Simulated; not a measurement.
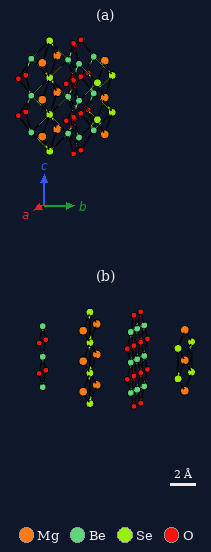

The structure of a crystal of MgBe$_{2}$SeO$_{2}$ (a generated structure, set up in Cmmm) (coarse preliminary run) before (top) and after (bottom) a relaxation, at one scale.

A ball-and-stick model of the atoms within 5.0 Å of the atom that moves most (axes of the conventional cell (2 times the calculation's cell)), seen slightly off an axis. Lengths and directions refer to the drawn axes.

Level of theory: DFT PBE, scalar-relativistic, plane waves, PAW. Settings: plane-wave cutoff 420 eV; k-point mesh 4 × 4 × 6; occupations gaussian; smearing width 0.1 eV; no spin polarisation; cell and atoms relaxed; force threshold 0.04 eV/Å; at most 70 steps.

Describe what moved and what it gained.

The largest moves relative to the cell, 1.30 Å, are those of Be atoms. O and Mg and Se stay in place. The volume changes by +30.5 %, with a 5.302 → 4.864 Å (−8.3 %), b 9.180 → 15.785 Å (+72.0 %), c 3.008 → 2.488 Å (−17.3 %). Among the contacts that change: Be–Se 2.147 → 4.124 Å, Se–Se 3.008 → 2.488 Å, Mg–Mg 3.008 → 2.488 Å, Be–O 2.145 → 1.740 Å. Near contacts open: Be–Se (2.15 → 4.12 Å). Among the angles between lasting bonds that change: Se–Mg–Se 120.9° → 125.8°, Mg–Se–Mg 120.9° → 125.8°. The space group stays Cmmm (No. 65). The energy falls by 1000 meV per atom in 19 accepted moves (23 points after the start). The largest force component goes from 3.2 to 0.0066 eV/Å. The pressure goes from −0.18 to 0.14 GPa. The SCF was repeated 4 times at an unchanged geometry on a basis and grid sized afresh for the cell, which shifted the energy by 61.3 meV per atom at most. The run took 53 s on 1 thread of Intel(R) Xeon(R) 6975P-C (Granite Rapids) (shared host), peak memory 0.49 GiB.
